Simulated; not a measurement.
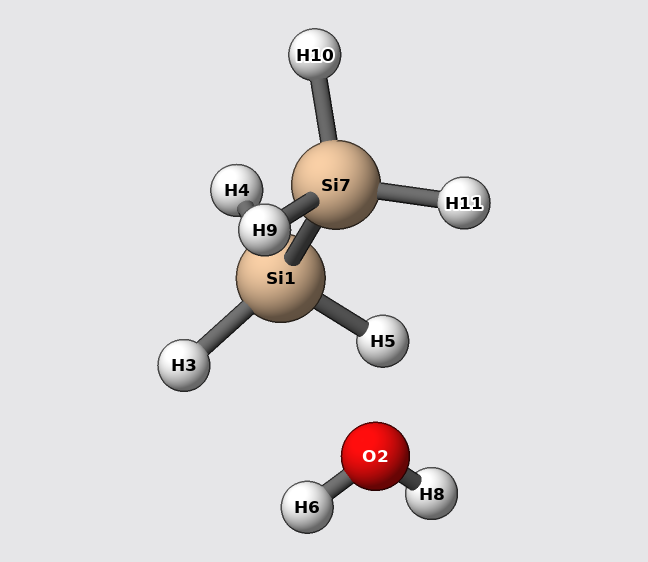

The questions are on Mulliken charges. The geometry was computed by an optimisation with PBE0-D4/def2-TZVP. Method: RKS PBE0-D4/def2-TZVP.

**Which atom carries the highest charge (most positive or least negative)?**

H6, H8 (0.34 e).

**And the lowest?**

O2 (−0.63 e).

List the Mulliken charges.

```csv
atom,value (e)
Si1,0.02
O2,−0.63
H3,−0.03
H4,−0.02
H5,−0.03
H6,0.34
Si7,0.07
H8,0.34
H9,−0.02
H10,−0.03
H11,−0.02
```

Mulliken values depend strongly on the basis set and can even reverse the polarity of a bond.

Cost: the PBE0-D4/def2-TZVP run behind this (11 atoms in its input) took 2.4 min (wall time) on 4 threads of Intel Xeon at 2.5 GHz. The host was shared with other jobs. The program was a development build.
